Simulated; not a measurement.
# LiCaCl3 (model cell, started as cubic perovskite with Ca in the octahedra): a soft mode frozen in, part 3 of 3

Which phase does LiCaCl3 (model cell, started as cubic perovskite with Ca in the octahedra) fall into along its unstable mode, and how much energy does it gain?

DFT PBEsol, scalar-relativistic, plane waves, PAW; PAW set soft_1.

So far. Step 5 (Energy along the mode, all amplitudes (two of the runs …): The lowest of the steps tried is the last one, at 0.6 Å, 33.1 meV/atom below the parent; the bottom of the well need not coincide with a step. Step 7 (The new phase in its own primitive cell): The largest force component left is 0.38 meV/Å and the pressure is 0.000 GPa, within the tolerances set. The cell now holds 31.12 Å³/atom. The relaxed cell has a = 7.418, c = 9.798 Å (conventional setting).

The structure was built from a prototype and need not be the compound's stable phase.

### 8. Modes of the new phase, k-mesh 6×6×6

A relaxed structure may still be a saddle point, so its zone-centre modes are computed. The response to a homogeneous field gives the Born charges and the dielectric tensor.

input.yaml reads:

```yaml
crystal:
  lattice:
    - [3.7088061333, 2.1412802194, 3.2659195292]
    - [-3.7088061333, 2.1412802194, 3.2659195292]
    - [0.0, -4.2825604388, 3.2659195292]
  atoms:
    - { symbol: Li, position: [0.1705244973, 0.1705244973, 0.1705244973] }
    - { symbol: Ca, position: [0.4911297474, 0.4911297474, 0.4911297474] }
    - { symbol: Cl, position: [0.4523625566, 0.9863639152, 0.4523625566] }
    - { symbol: Cl, position: [0.9863639152, 0.4523625566, 0.4523625566] }
    - { symbol: Cl, position: [0.4523625566, 0.4523625566, 0.9863639152] }
kpoints:
  mp_grid: { grid: [6, 6, 6] }
hamiltonian:
  xc: pbesol
  pseudopotentials: { kind: paw, paw: { folder: soft_1 }, xc_functional: pbe }
scf:
  occupations: { method: fixed }
output:
  eigenvalues: true
phonons:
  method: dfpt
  dielectric: true
  rigid_motions: translations
```

The run is started by

```
$ dft run input.yaml --threads 4 --pin off --max-ram 16384MiB --backend cpu --events-out ev --progress --plain --runs-dir out
```

Numbers of over 12 decimals in the logs are rounded to 6 here.

The program printed:

```text
[...]
Crystal: 5 atoms, lattice volume = 155.620 Å³
Basis set: ecut = 420 eV, 3011 PW (Γ), exchange–correlation on 72×72×72 points (8 copies of the dense FFT grid, shifted against one another)
Bands: 22, of which v1, the nominal top of the filled ones, is band 17 counted from 1 (16 counted from 0)
Symmetry: 6 space group operations
k-points: 112 of 216 (irreducible under 1 space group operation, time reversal used)
[...]
SCF iter   1: F=—  HF=-5191.967336 eV  |F-HF|=—  |Δ(HF+E_count)|=         —  Δρ=4.92e-2  dr2=7.53e0  ethr=3.10e-3  ⟨swp⟩=6.7  Hψ=13825  notcnv=0  defer=280
[...]
SCF iter  12: F=-5189.384939 eV  HF=-5189.384939 eV  |F-HF|=2.18e-11  |Δ(HF+E_count)|=  6.15e-10  Δρ=8.45e-8  dr2=1.64e-11  ethr=1.00e-12  ⟨swp⟩=17.4  Hψ=21169  notcnv=0
SCF 1 converged in 12 iterations: F = -5189.384939 eV  dr2 = 1.64e-11
[...]
NSCF: frozen V_eff on 6 k-points
DFPT response loops at Γ: preconditioner auto → none (the input reference at scf.mixing.eps_inf says where Resta's filter doesn't serve); β = 0.50; Broyden in place of MSR1
SCF converged after 12 iterations
Free energy (F): -5189.384939 eV
[...]
Internal energy: -5189.384939 eV  (E = F + TS)
E sigma→0 (E₀):  -5189.384939 eV
Fermi energy:    -0.231216 eV
[...]
--- Band table (eV; the first three rows and the last of 112) ---
  k-point 0: bands = [... 13 lower, -0.9617, -0.6422, -0.6422, -0.6032, 4.6673, 5.3910, 5.4044, 5.4044, ... 1 higher]
  k-point 1: bands = [... 13 lower, -1.0608, -0.7569, -0.7068, -0.6218, 4.8815, 5.4123, 5.5175, 5.6005, ... 1 higher]
  k-point 2: bands = [... 13 lower, -1.3041, -0.8665, -0.8577, -0.6328, 5.2956, 5.5525, 5.8981, 6.0404, ... 1 higher]
  k-point 111: bands = [... 13 lower, -1.7204, -0.5578, -0.5578, -0.2312, 5.9478, 6.8492, 6.8492, 6.8572, ... 1 higher]
--- Phonons (Γ-DFPT): 6 representative perturbations + reference, on 112 of 216 k-points (Σ response iterations 20) ---
  k mesh reduced under 1 symmetry operation, with k and −k counted as one. Each operation leaves every solved perturbation unchanged. A smaller set is not considered because the run solves the response to a homogeneous field
  ASR residual: 6.369e-5 → 0.000e0 eV/Å²; symmetrization residual: 1.086e-5 eV/Å²
  ASR residual per site (eV/Å²): 1.12e-5 9.92e-6 6.04e-5 6.04e-5 6.37e-5
[...]
ε∞ (high-frequency dielectric tensor):
        2.370987    -0.000000     0.000000
       -0.000000     2.370987     0.000000
        0.000000     0.000000     2.354218
  ε⁰ (static dielectric tensor: ions relaxed, cell fixed):
        5.768183     0.000000     0.000000
        0.000000     5.768183    -0.000000
        0.000000    -0.000000     4.679036
  ε⁰ − ε∞ (ionic part):
        3.397196     0.000000     0.000000
        0.000000     3.397196    -0.000000
        0.000000    -0.000000     2.324818
  softest optical mode at Γ: 25.37 cm⁻¹; the repairs (sum rule, projections) moved no ω² at Γ by more than (2.62 cm⁻¹)²
  Born effective charges Z* (e; rows j = field, columns β = displacement):
    site 0:
         1.06235   -0.00000    0.00000
        -0.00000    1.06235   -0.00000
         0.00000    0.00000    0.88373
    site 1:
         2.35268   -0.00000    0.00000
        -0.00000    2.35268   -0.00000
         0.00000    0.00000    2.48735
    site 2:
        -1.38633    0.42954    0.42218
         0.42954   -0.89035   -0.24374
         0.40462   -0.23361   -1.12369
    site 3:
        -1.38633   -0.42954   -0.42218
        -0.42954   -0.89035   -0.24374
        -0.40462   -0.23361   -1.12369
    site 4:
        -0.64236    0.00000   -0.00000
         0.00000   -1.63433    0.48749
        -0.00000    0.46722   -1.12369
  Z* charge neutrality: 2.687e-5 e pre-enforcement
  k-mesh period / interband length: 32.3 Å / 1.29 Å = 25.01 at k = (0.0000, 0.0000, 0.0000), direct gap 5.271 eV — 14 or more, which is no proof of convergence
  optical modes at Γ without the LO–TO term, one row a degenerate level:
      ω (cm⁻¹)  modes    IR ((D/Å)²/amu)
         25.37      1             0.0000
         77.79      2             0.2229
         97.48      2             2.1081
        154.72      1             1.4933
        238.99      2             5.1564
        257.11      1             6.3483
        296.14      2            12.8730
        328.24      1             1.2076
  optical modes at Γ + LO–TO along q̂ = [1.0000, 0.0000, 0.0000]:
      ω (cm⁻¹)  modes    IR ((D/Å)²/amu)
         25.37      1             0.0000
         77.79      1             0.1115
         78.92      1             0.0083
         97.48      1             1.0541
        114.01      1             0.3287
        154.72      1             1.4933
        238.99      1             2.5782
        251.64      1             0.3828
[...]
optical modes at Γ + LO–TO along q̂ = [0.0000, 1.0000, 0.0000]:
      ω (cm⁻¹)  modes    IR ((D/Å)²/amu)
[...]
257.11      1             6.3483
        296.14      1             6.4365
        328.24      1             1.2076
        369.68      1             9.4605
  optical modes at Γ + LO–TO along q̂ = [0.0000, 0.0000, 1.0000]:
      ω (cm⁻¹)  modes    IR ((D/Å)²/amu)
         25.37      1             0.0000
         77.79      2             0.2229
         97.48      2             2.1081
        167.79      1             0.3329
        238.99      2             5.1564
        296.14      2            12.8730
        305.40      1             2.0103
        359.22      1             6.7059
```

Wall time 1.7 min (4 threads of Arm Neoverse V1, shared host); peak memory 1.7 GiB; 6.6 min of CPU time.

Numbers from this step:

| Quantity | Value |
| --- | --- |
| sum-rule residual before enforcement | 6.37e-5 eV/Å² |
| miss of the charge sum rule | 2.69e-5 e |
| point group | 3m |
| highest optical mode at the zone centre (no LO-TO term) | 328.2 cm⁻¹ |
| lowest optical zone-centre mode | 25.37 cm⁻¹ |
| mean high-frequency dielectric constant | 2.365 |
| largest Born charge (third of the trace) | 2.398 e |
| mean static dielectric constant | 5.405 |
| top of the zone-centre spectrum with the field | 369.7 cm⁻¹ |

Without the LO-TO term. Patterns of degenerate modes are one choice out of their space. The modes at Γ (shares of kinetic energy by element, %):

```
mode  frequency (cm⁻¹)  symmetry  Li %  Ca %  Cl %
   1               0.0  acoustic     5    26    69
   2               0.0  acoustic     5    26    69
   3               0.0  acoustic     5    26    69
   4              25.4        A2     0     0   100
   5              77.8         E     8     2    90
   6              77.8         E     8     2    90
   7              97.5         E     0    33    67
   8              97.5         E     0    33    67
   9             154.7        A1     2    44    54
  10             239.0         E     8    38    54
  11             239.0         E     8    38    54
  12             257.1        A1     9    26    65
  13             296.1         E    79     1    20
  14             296.1         E    79     1    20
  15             328.2        A1    85     4    12
```

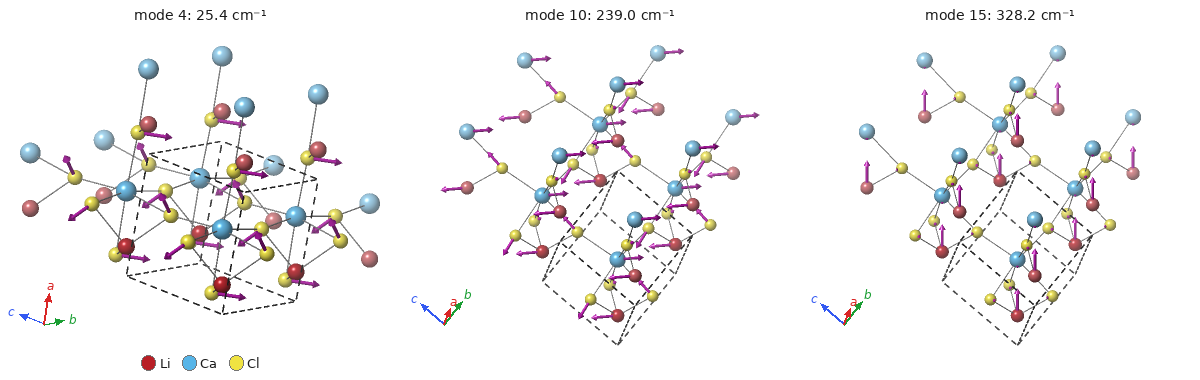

Displacement patterns of modes 4, 10 and 15 at Γ; arrows are exaggerated. 1×2×2 cells are drawn. Some periodic images of atoms are drawn too.

Optical modes at the zone centre, without and with the macroscopic field of the longitudinal modes; each column is sorted by frequency, so a row need not hold one and the same mode. Modes with and without the field, by row:

```
rank among optical modes  no field (cm⁻¹)  q along (1, 0, 0) (cm⁻¹)  q along (0, 0, 1) (cm⁻¹)
                       1             25.4                      25.4                      25.4
                       2             77.8                      77.8                      77.8
                       3             77.8                      78.9                      77.8
                       4             97.5                      97.5                      97.5
                       5             97.5                       114                      97.5
                       6            154.7                     154.7                     167.8
                       7              239                       239                       239
                       8              239                     251.6                       239
                       9            257.1                     257.1                     296.1
                      10            296.1                     296.1                     296.1
                      11            296.1                     328.2                     305.4
                      12            328.2                     369.7                     359.2
```

Born charge (rows field, columns displacement) (e), principal values of the symmetric part by kind of site:

```
atom  atoms with these values    low  middle   high   mean
 Li1                        1   0.88    1.06   1.06   1.00
 Ca2                        1   2.35    2.35   2.49   2.40
 Cl3                        3  -1.92   -0.84  -0.64  -1.13
```

In full for Ca2:

```
2.35 0.00 0.00
0.00 2.35 0.00
0.00 0.00 2.49
```

High-frequency dielectric tensor:

```
2.37 0.00 0.00
0.00 2.37 0.00
0.00 0.00 2.35
```

Static dielectric tensor (ions relaxed, fixed cell):

```
5.77 0.00 0.00
0.00 5.77 0.00
0.00 0.00 4.68
```

Transverse modes. Lines of the infrared spectrum (strongest = 100):

```
position (cm⁻¹)  label  relative intensity
             25     A2                 0.0
             78      E                 1.7
             98      E                  16
            155     A1                  12
            239      E                  40
            257     A1                  49
            296      E                 100
            328     A1                 9.4
```

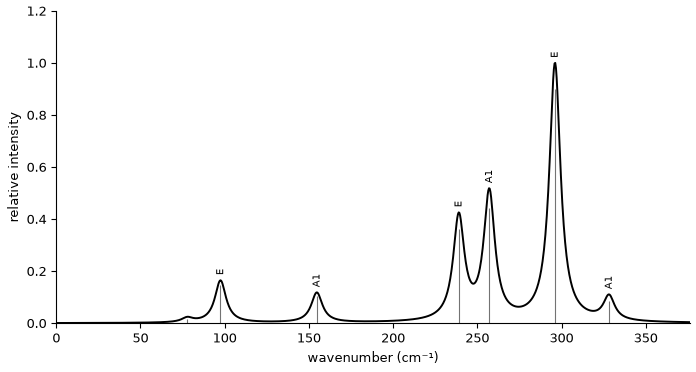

The infrared spectrum, broadened with Lorentzians of width 8 cm⁻¹; bars mark the lines.

Before it was imposed, the acoustic sum rule was missed by 6.4e-5 eV/Å² and the charge sum rule by 2.7e-5 e. Small misses are needed for a sound result but don't prove that mesh and cutoff are converged. The lowest optical mode is real, 25.4 cm⁻¹.

### 9. Summary of results

```yaml
unstable_mode_of_the_parent: q = (0, 0, 0), 181i cm⁻¹
depth_at_the_lowest_point_sampled: 33.1 meV/atom
largest_atomic_shift_at_that_point: 0.6 Å
space_group_reached_within_0p01_a: R3m
energy_gained_over_the_parent_first_relaxation_on_the_mesh_of_the_frozen_mode: 181 meV/atom
volume_per_atom_phase_reached: 31.1 Å³
gap_on_the_k_mesh_phase_reached: 4.90 eV
lowest_optical_zone_centre_mode_phase_reached: 25.4 cm⁻¹
highest_optical_mode_at_the_zone_centre_no_lo_to_term_phase_reached: 328 cm⁻¹
```

**Reading.** Along this mode the structure falls into R3m, 181 meV/atom below the parent. At the parent's cell the well is 33.09 meV/atom deep on the steps tried, with its lowest point at a shift of 0.6 Å. That is the last step tried, so the steps alone don't bracket the bottom of the well. Relaxing atoms and cell changes the gain by +147.44 meV/atom against the lowest step (energies at zero smearing). Most of the total comes from this relaxation. The new phase has no imaginary mode at the zone centre of its cell; other wavevectors were not checked. Of the 6 patterns followed to their end from this parent, this one ends 54.7 meV/atom above the lowest, Imma. Each path keeps the symmetry of its pattern, so a lower phase may lie along a pattern not tried. The PAW files were made for PBE and serve the other functionals too. The starting cell was built on a prototype and not taken from a measurement, so the phase need not exist.

[Logs are printed without paths, hosts, clocks, repeated set-up lines and the standing remarks that a program may print on its own settings, such as how far it seeks lower states.]

[Hosts, paths, dates, database ids (printed as entryN), source tags and the programs' standing remarks are cut or masked in the printed files.]
